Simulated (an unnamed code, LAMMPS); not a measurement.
# How settings change the result for amorphous 62In2O3-38SiO2 (mol %) (89 atoms), part 2 of 3

Aim: see how far forces, energy, pressure and gap of amorphous 62In2O3-38SiO2 (mol %) (89 atoms) move when the settings change, and what each change costs. A setting counts as converged where the r.m.s. difference of forces stays under 1 % of the r.m.s. force.

unnamed code; Kohn-Sham DFT, PBE, PAW (set soft_2), plane waves.

The cell: 26 In, 8 Si and 55 O. The quench rate of 50 K/ps is orders of magnitude faster than experiment. The starting topology of bonds comes from the classical model. The Brillouin zone is sampled at Γ only, in a cell whose shortest periodic width is 11 Å.

So far. Step 3 (Plane-wave single point): The r.m.s. force component of 0.37 eV/Å and the pressure of -2.5 GPa set the scale for the differences below.

### Step 4. Support functions low

With localised support functions most steps grow linearly with size, though the diagonalisation grows faster unless the density matrix is cut; this run measures error and cost at this size.

This step: Kohn-Sham DFT, PBE, PAW (set soft_2), localised support functions (low) (unnamed code).

Contents of input.yaml:

```yaml
crystal:
  lattice:
    - [10.8172, 0.0, 0.0]
    - [0.0, 10.8172, 0.0]
    - [0.0, 0.0, 10.8172]
  atoms:
    [... the 89 atom lines of step 3 ...]
kpoints:
  mp_grid: { grid: [1, 1, 1] }
hamiltonian:
  xc: pbe
scf:
  occupations: { method: fermi_dirac, width: 0.025 }
  eigensolver: { kind: { support_functions: { accuracy: low } } }
  max_iter: 150
output:
  forces: true
  stress: true
  populations: true
  dos:
    method: { smearing: { sigma: 0.08 } }
    de: 0.1
    projected: { site_lists: { In: [In], O: [O], Si: [Si] } }
```

The run is started by

```bash
$ dft run input.yaml --threads 4 --pin off --max-ram 8192MiB --backend cpu --events-out ev --progress --plain --runs-dir out
```

Numbers of over 12 decimals in the logs are rounded to 6 here.

Log:

```text
Warning: scf.eigensolver.kind.support_functions: disabling space-group detection — the functions' gradient is summed over unrotated k-points, so no spatial operation reduces the k-mesh or symmetrises the density; time reversal is kept, so that k and −k are solved as one point where they differ and the mesh holds both, and exact exchange and, on two spinor components, a DFT+U term hold to it where the run has them: [...]
settings of this run that can trade accuracy for cost: scf.eigensolver.kind.support_functions; scf.eigensolver.kind.support_functions.accuracy: low [...]
[...]
Crystal: 89 atoms, lattice volume = 1265.740 Å³
Basis set: ecut = 420 eV, 24837 PW (Γ), exchange–correlation on 150×150×150 points (8 copies of the dense FFT grid, shifted against one another)
Bands: 420, of which v1, the nominal top of the filled ones, is band 350 counted from 1 (349 counted from 0)
Symmetry: 1 space group operations
k-points: 1
[...]
SCF iter   1: F=—  HF=-181814.317557 eV  |F-HF|=—  |Δ(HF+E_count)|=         —  Δρ=9.33e-2  dr2=1.01e2  ethr=1.00e-1
[...]
SCF iter  17: F=—  HF=-181857.025976 eV  |F-HF|=—  |Δ(HF+E_count)|=   1.14e-3  Δρ=2.85e-5  dr2=2.74e-5  ethr=8.79e-9  κ⁻¹=6.7e-4(r=7)
SCF iter  18: F=-181857.026970 eV  HF=-181857.026977 eV  |F-HF|=6.36e-6  |Δ(HF+E_count)|=   1.00e-3  Δρ=1.48e-5  dr2=1.13e-5  ethr=3.91e-9
SCF 1 converged in 18 iterations: F = -181857.055648 eV  dr2 = 1.13e-5
[...]
output.dos: on the support functions the solved levels are converged up to 6.903 eV from the Fermi level, so that the curves end at 6.375 eV, below the run's highest bands: a larger scf.n_extra_bands or scf.max_iter (beside forces or a stress its default or more) can extend them
SCF converged after 18 iterations
Stability not checked: this state was not tested for a lower state beside it, because the mixer in use, unlike msr1, does not test its closes by its own steps (another_mixer; see scf.mixing.algorithm and scf.lower_state_search)
Free energy (F): -181857.055648 eV
[...]
Internal energy: -181857.055647 eV  (E = F + TS)
E sigma→0 (E₀):  -181857.055647 eV
Entropy (-TS):   -0.000001 eV (-0.000 meV/atom)
Fermi energy:    6.763032 eV
[...]
Σ components = -181857.055648   (vs F -181857.055648, Δ=0.00e0)
--- Forces (eV/Å), atoms counted from 1 ---
  atom   1  In     0.09175315     0.08485799     0.09962937
  atom   2  In     0.26279089     0.99923043    -0.89206202
  atom   3  In     0.15168287    -0.72475224    -0.31229322
  atom   4  In    -0.01595965    -0.12023833     0.82302511
[...]
atom  89  O      0.36372541    -0.29249100    -0.12435267
  max |Σ_I F_I| component: 2.31e-3 eV/Å
--- Stress (GPa, compression-positive) ---
       -0.137593       0.687340       0.392900
        0.687342      -3.799088      -1.018534
        0.392897      -1.018533      -3.608540
  P = ⅓ Tr σ = -2.5151 GPa (-25.151 kbar)
--- Band table (eV) ---
[...]
guard bands above this table: 27 of the run's 420 bands (output.publish_guard_bands: true publishes all)
--- Löwdin populations: 89 sites ---
  site symbol       q [e]
     0     In     11.7784
     1     In     11.7718
     2     In     11.7440
[...]
88      O      6.7554
  spilling = 0.005045 (of n_electrons = 700.000000)
[...]
```

It took 2.5 min on 4 threads of Intel Xeon Platinum 8488C (Sapphire Rapids), shared host; peak memory 3.2 GiB.

The program notes that the band table was not solved further than the SCF left it and it switched symmetry off.

Keys that differ from the reference: support_functions.accuracy = "low" and scf.max_iter = 150.

Forces differ from the reference by 1.2 meV/Å r.m.s., 0.33 % of their size, within a tolerance of 1 %; the energy by -5.6 meV/atom. The two runs also began from different starting densities, which bears on cycles and time.

### Step 5. Functional PBEsol

PBEsol restores the gradient expansion of exchange for slowly varying densities and usually gives shorter bonds in solids than PBE.

This step: Kohn-Sham DFT, PBEsol, PAW (set soft_2), plane waves (unnamed code).

input.yaml, the sections that differ from step 4:

```yaml
hamiltonian:
  xc: pbesol
scf:
  occupations: { method: fermi_dirac, width: 0.025 }
output:
  forces: true
  stress: true
  populations: true
  dos:
    method: { smearing: { sigma: 0.08 } }
    de: 0.1
    projected: { site_lists: { In: [In], O: [O], Si: [Si] } }
  eigenvalues: true
# crystal, kpoints: as in step 4
```

Log:

```text
[...]
Crystal: 89 atoms, lattice volume = 1265.740 Å³
Basis set: ecut = 420 eV, 24837 PW (Γ), exchange–correlation on 150×150×150 points (8 copies of the dense FFT grid, shifted against one another)
Bands: 439, of which v1, the nominal top of the filled ones, is band 350 counted from 1 (349 counted from 0)
Symmetry: 1 space group operations
[...]
k-points: 1
[...]
SCF iter   1: F=—  HF=-179497.378456 eV  |F-HF|=—  |Δ(HF+E_count)|=         —  Δρ=1.45e-2  dr2=2.14e0  ethr=1.77e-3  ⟨swp⟩=6.0  Hψ=1873  notcnv=0  defer=12
[...]
SCF iter  11: F=—  HF=-179496.794620 eV  |F-HF|=—  |Δ(HF+E_count)|=   2.13e-7  Δρ=3.63e-6  dr2=1.67e-7  ethr=5.49e-11  ⟨swp⟩=2.0  Hψ=704  notcnv=0  defer=84
SCF iter  12: F=-179496.794621 eV  HF=-179496.794621 eV  |F-HF|=3.38e-9  |Δ(HF+E_count)|=   3.89e-8  Δρ=1.12e-6  dr2=1.70e-8  ethr=1.43e-11  ⟨swp⟩=12.0  Hψ=2102  notcnv=0
SCF 1 converged in 12 iterations: F = -179496.794621 eV  dr2 = 1.70e-8
[...]
SCF converged after 12 iterations
Free energy (F): -179496.794621 eV
[...]
Internal energy: -179496.794615 eV  (E = F + TS)
E sigma→0 (E₀):  -179496.794618 eV
Entropy (-TS):   -0.000006 eV (-0.000 meV/atom)
Fermi energy:    6.581295 eV
[...]
Σ components = -179496.794621   (vs F -179496.794621, Δ=0.00e0)
--- Forces (eV/Å), atoms counted from 1 ---
  atom   1  In    -0.03987235    -0.03378995    -0.08554880
  atom   2  In     0.21083332     0.92467620    -0.94181665
  atom   3  In     0.11262339    -0.61568152    -0.30338722
  atom   4  In    -0.02375261    -0.14659828     0.80237118
[...]
atom  89  O      0.40554559    -0.17294477    -0.02543235
  max |Σ_I F_I| component: 1.09e-5 eV/Å
--- Stress (GPa, compression-positive) ---
       -4.700376       0.646156       0.381739
        0.646156      -8.277101      -0.970916
        0.381739      -0.970916      -8.029952
  P = ⅓ Tr σ = -7.0025 GPa (-70.025 kbar)
--- Band table (eV) ---
[...]
--- Löwdin populations: 89 sites ---
  site symbol       q [e]
     0     In     11.8079
     1     In     11.8061
     2     In     11.7760
[...]
88      O      6.7367
  spilling = 0.005139 (of n_electrons = 700.000000)
```

Run time: 21 s. Hardware: 4 threads; peak memory 1.9 GiB; 74 s of CPU time.

Forces differ from the reference by 58 meV/Å r.m.s., 16 % of their size; the pressure by -4.5 GPa and the gap by -0.075 eV.

### Step 6. Functional r2SCAN (500 eV)

The meta-GGA r2SCAN uses the kinetic energy density as well as the density and its gradient. Besides, the cutoff goes from 420 to 500 eV.

This step: Kohn-Sham DFT, r2SCAN, PAW (set soft_2), plane waves (unnamed code).

input.yaml, as its differences from that of step 5:

```diff
@@ -10,3 +10,3 @@
 hamiltonian:
-  xc: pbesol
+  xc: r2scan
 scf:
```

Log:

```text
[...]
Crystal: 89 atoms, lattice volume = 1265.740 Å³
Basis set: ecut = 500 eV, 31967 PW (Γ), exchange–correlation on 320×320×320 points (64 copies of the dense FFT grid, shifted against one another)
Bands: 439, of which v1, the nominal top of the filled ones, is band 350 counted from 1 (349 counted from 0)
Symmetry: 1 space group operations
[...]
k-points: 1
[...]
SCF iter   1: F=—  HF=-182322.915327 eV  |F-HF|=—  |Δ(HF+E_count)|=         —  Δρ=1.12e-2  dr2=1.39e0  dr2_τ=3.86e0  ethr=1.77e-3  ⟨swp⟩=6.0  Hψ=1872  notcnv=0  defer=15
[...]
SCF iter  10: F=—  HF=-182324.249801 eV  |F-HF|=—  |Δ(HF+E_count)|=   2.07e-9  Δρ=3.12e-6  dr2=1.22e-7  dr2_τ=1.58e-8  ethr=1.07e-10  ⟨swp⟩=2.0  Hψ=704  notcnv=0  defer=84
SCF iter  11: F=-182324.249801 eV  HF=-182324.249801 eV  |F-HF|=7.63e-9  |Δ(HF+E_count)|=   4.36e-8  Δρ=1.11e-6  dr2=1.78e-8  dr2_τ=1.31e-9  ethr=1.43e-11  ⟨swp⟩=12.0  Hψ=2108  notcnv=0
SCF 1 converged in 11 iterations: F = -182324.249801 eV  dr2 = 1.78e-8
[...]
SCF converged after 11 iterations
Free energy (F): -182324.249801 eV
[...]
Internal energy: -182324.249801 eV  (E = F + TS)
E sigma→0 (E₀):  -182324.249801 eV
Fermi energy:    6.620275 eV
[...]
Σ components = -182324.249801   (vs F -182324.249801, Δ=0.00e0)
--- Forces (eV/Å), atoms counted from 1 ---
  atom   1  In    -0.05246447     0.00555720    -0.09830551
  atom   2  In     0.18209408     0.95910489    -0.97510867
  atom   3  In     0.13560513    -0.64991155    -0.35540623
  atom   4  In    -0.04897411    -0.12145458     0.85459781
[...]
atom  89  O      0.56091003    -0.29322903    -0.18756060
  max |Σ_I F_I| component: 8.49e-5 eV/Å
--- Stress (GPa, compression-positive) ---
       -5.415027       0.714343       0.416711
        0.714345      -9.317179      -1.026130
        0.416711      -1.026130      -9.065093
  P = ⅓ Tr σ = -7.9324 GPa (-79.324 kbar)
--- Band table (eV) ---
[...]
--- Löwdin populations: 89 sites ---
  site symbol       q [e]
     0     In     11.6947
     1     In     11.6885
     2     In     11.6633
[...]
88      O      6.7979
  spilling = 0.005271 (of n_electrons = 700.000000)
```

Wall time 35 s (4 threads); peak memory 3.7 GiB; 2.2 min of CPU time.

Forces differ from the reference by 93 meV/Å r.m.s., 25 % of their size; the pressure by -5.4 GPa and the gap by +0.51 eV.

### Step 7. Support functions medium

The cell is solved in localised support functions. Besides, the program derives a nominal cutoff of 464 eV for this run, against the reference's 420.

This step: Kohn-Sham DFT, PBE, PAW (set soft_2), localised support functions (medium) (unnamed code).

input.yaml, the sections that differ from step 6:

```yaml
hamiltonian:
  xc: pbe
scf:
  occupations: { method: fermi_dirac, width: 0.025 }
  eigensolver: { kind: { support_functions: { accuracy: medium } } }
  max_iter: 150
output:
  forces: true
  stress: true
  populations: true
  dos:
    method: { smearing: { sigma: 0.08 } }
    de: 0.1
    projected: { site_lists: { In: [In], O: [O], Si: [Si] } }
# crystal, kpoints: as in step 6
```

Log:

```text
[...]
Warning: basis.ecutwfc = 464 eV, auto-derived: no grid that the accuracy of the support functions lays serves the files at the lower one that their records recommend; a deck with other species or settings can derive another value
[...]
Crystal: 89 atoms, lattice volume = 1265.740 Å³
Basis set: ecut = 464 eV, 28545 PW (Γ), exchange–correlation on 160×160×160 points (8 copies of the dense FFT grid, shifted against one another)
Bands: 420, of which v1, the nominal top of the filled ones, is band 350 counted from 1 (349 counted from 0)
Symmetry: 1 space group operations
k-points: 1
[...]
SCF iter   1: F=—  HF=-181814.323158 eV  |F-HF|=—  |Δ(HF+E_count)|=         —  Δρ=9.33e-2  dr2=1.01e2  ethr=1.00e-1
[...]
SCF iter  20: F=—  HF=-181857.030070 eV  |F-HF|=—  |Δ(HF+E_count)|=   7.92e-4  Δρ=8.28e-6  dr2=2.99e-6  ethr=7.84e-10  κ⁻¹=5.5e-4(r=7)
SCF iter  21: F=-181857.030784 eV  HF=-181857.030785 eV  |F-HF|=8.35e-7  |Δ(HF+E_count)|=   7.16e-4  Δρ=5.62e-6  dr2=1.07e-6  ethr=4.27e-10
SCF 1 converged in 21 iterations: F = -181857.057022 eV  dr2 = 1.07e-6
[...]
SCF converged after 21 iterations
[...]
Free energy (F): -181857.057022 eV
[...]
Internal energy: -181857.057021 eV  (E = F + TS)
E sigma→0 (E₀):  -181857.057021 eV
Entropy (-TS):   -0.000001 eV (-0.000 meV/atom)
Fermi energy:    6.763027 eV
[...]
Σ components = -181857.057022   (vs F -181857.057022, Δ=0.00e0)
--- Forces (eV/Å), atoms counted from 1 ---
  atom   1  In     0.09185926     0.08471934     0.09962912
  atom   2  In     0.26268407     0.99962968    -0.89203967
  atom   3  In     0.15173319    -0.72477336    -0.31222672
  atom   4  In    -0.01597845    -0.12036288     0.82297394
[...]
atom  89  O      0.36364378    -0.29247533    -0.12411472
  max |Σ_I F_I| component: 1.94e-3 eV/Å
--- Stress (GPa, compression-positive) ---
       -0.137565       0.687223       0.393037
        0.687223      -3.798593      -1.018668
        0.393034      -1.018668      -3.607989
  P = ⅓ Tr σ = -2.5147 GPa (-25.147 kbar)
--- Band table (eV) ---
[...]
--- Löwdin populations: 89 sites ---
  site symbol       q [e]
     0     In     11.7784
     1     In     11.7719
     2     In     11.7440
[...]
88      O      6.7553
  spilling = 0.005045 (of n_electrons = 700.000000)
[...]
```

The job ended after 2.5 min (4 threads; peak memory 3.2 GiB).

Keys that differ from the reference: support_functions.accuracy = "medium" and scf.max_iter = 150.

Forces differ from the reference by 1.2 meV/Å r.m.s., 0.33 % of their size, within a tolerance of 1 %; the energy by -5.6 meV/atom. The two runs also began from different starting densities, which bears on cycles and time.

### Step 8. Other settings

Changed here: scf.initial_density.chi_scale = 0.0 and scf.lower_state_search = "light".

This step: Kohn-Sham DFT, PBE, PAW (set soft_2), plane waves (unnamed code).

input.yaml, the sections that differ from step 7:

```yaml
kpoints:
  mp_grid: { grid: [1, 1, 1], shift: [0.0, 0.0, 0.0] }
scf:
  occupations: { method: fermi_dirac, width: 0.025 }
  initial_density: { chi_scale: 0.0 }
  lower_state_search: light
output:
  forces: true
  stress: true
  populations: true
  dos:
    method: { smearing: { sigma: 0.08 } }
    de: 0.1
    projected: { site_lists: { In: [In], O: [O], Si: [Si] } }
  eigenvalues: true
# crystal, hamiltonian: as in step 7
```

Log:

```text
[...]
Crystal: 89 atoms, lattice volume = 1265.740 Å³
Basis set: ecut = 420 eV, 24837 PW (Γ), exchange–correlation on 150×150×150 points (8 copies of the dense FFT grid, shifted against one another)
Bands: 439, of which v1, the nominal top of the filled ones, is band 350 counted from 1 (349 counted from 0)
Symmetry: 1 space group operations
[...]
k-points: 1
[...]
SCF iter   1: F=—  HF=-181954.591558 eV  |F-HF|=—  |Δ(HF+E_count)|=         —  Δρ=1.57e-1  dr2=3.39e2  ethr=3.10e-3  ⟨swp⟩=5.0  Hψ=1525  notcnv=0  defer=61
[...]
SCF iter  14: F=—  HF=-181856.560031 eV  |F-HF|=—  |Δ(HF+E_count)|=   6.00e-7  Δρ=4.46e-6  dr2=2.49e-7  ethr=1.43e-10  ⟨swp⟩=2.0  Hψ=683  notcnv=0  defer=84
SCF iter  15: F=-181856.560031 eV  HF=-181856.560031 eV  |F-HF|=2.00e-8  |Δ(HF+E_count)|=   2.68e-8  Δρ=1.23e-6  dr2=1.96e-8  ethr=1.43e-11  ⟨swp⟩=13.0  Hψ=2523  notcnv=0
SCF 1 converged in 15 iterations: F = -181856.560031 eV  dr2 = 1.96e-8
[...]
SCF converged after 15 iterations
Free energy (F): -181856.560031 eV
[...]
Internal energy: -181856.560029 eV  (E = F + TS)
E sigma→0 (E₀):  -181856.560030 eV
Entropy (-TS):   -0.000001 eV (-0.000 meV/atom)
Fermi energy:    6.762721 eV
[...]
Σ components = -181856.560031   (vs F -181856.560031, Δ=0.00e0)
--- Forces (eV/Å), atoms counted from 1 ---
  atom   1  In     0.09324865     0.08669923     0.10118469
  atom   2  In     0.26287726     1.00139755    -0.89372877
  atom   3  In     0.15352712    -0.72673017    -0.31215710
  atom   4  In    -0.01608915    -0.12027646     0.82534415
[...]
atom  89  O      0.36370324    -0.29380421    -0.12577838
  max |Σ_I F_I| component: 2.83e-5 eV/Å
--- Stress (GPa, compression-positive) ---
       -0.121635       0.691918       0.393433
        0.691917      -3.780979      -1.016831
        0.393434      -1.016831      -3.592570
  P = ⅓ Tr σ = -2.4984 GPa (-24.984 kbar)
--- Band table (eV) ---
[...]
--- Löwdin populations: 89 sites ---
  site symbol       q [e]
     0     In     11.7781
     1     In     11.7718
     2     In     11.7438
[...]
88      O      6.7557
  spilling = 0.005024 (of n_electrons = 700.000000)
```

It took 19 s on 4 threads; peak memory 1.9 GiB; 72 s of CPU time.

Forces differ from the reference by 0.011 meV/Å r.m.s., 0.0031 % of their size, well within a tolerance of 1 %.

### Step 9. The ladder side by side

Each row is set against the plane-wave reference (Kohn-Sham DFT, PBE, PAW (set soft_2), plane waves; r.m.s. force component 0.368 eV/Å). Energies are set beside the reference only for runs with its functional, potentials and electron count. Times are for 4 threads of Intel Xeon Platinum 8488C (Sapphire Rapids), shared host. The reference's time includes Bader charges, ELF and grids, which some other runs skip.

| run | Δ force, r.m.s. (meV/Å) | share of r.m.s. force (%) | Δ energy (meV/atom) | Δ pressure (GPa) | Δ gap (eV) | cycles | time | host memory (GiB) |
| --- | --- | --- | --- | --- | --- | --- | --- | --- |
| reference | - | - | - | - | - | 10 | 3.6 min | 2.0 |
| support functions low | 1.23 | 0.334 | -5.57 | -0.0167 | 0.002 | 18 | 2.5 min | 3.2 |
| functional PBEsol | 58.1 | 15.8 | - | -4.50 | -0.0754 | 12 | 21 s | 1.9 |
| functional r2SCAN (500 eV) | 92.6 | 25.1 | - | -5.43 | 0.506 | 11 | 35 s | 3.7 |
| support functions medium | 1.23 | 0.334 | -5.58 | -0.0163 | 0.0017 | 21 | 2.5 min | 3.2 |
| scf.initial_density.chi_scale = 0.0 and scf.lower_state_search = "light" | 0.011 | 0.0031 | 0 | 0 | 0 | 15 | 19 s | 1.9 |

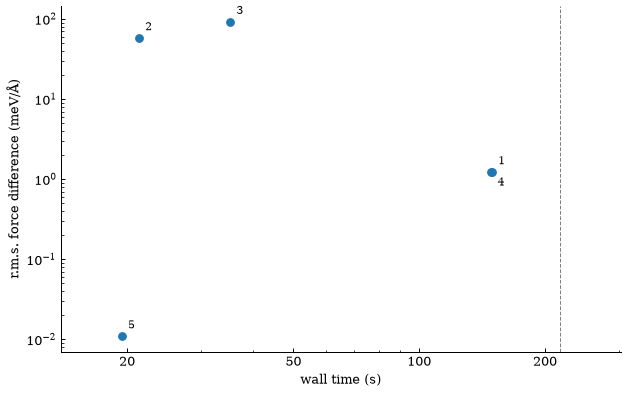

Force difference from the reference against wall time; the dashed line marks the reference's time. Points: 1 support functions low; 2 functional PBEsol; 3 functional r2SCAN (500 eV); 4 support functions medium; 5 scf.initial_density.chi_scale = 0.0 and scf.lower_state_search = "light".

(Continued in part 3 of 3.)

[Logs are printed without paths, hosts, clocks, repeated set-up lines and the standing remarks that a program may print on its own settings, such as how far it seeks lower states.]

[Hosts, paths, dates, database ids (printed as entryN), source tags and the programs' standing remarks are cut or masked in the printed files.]
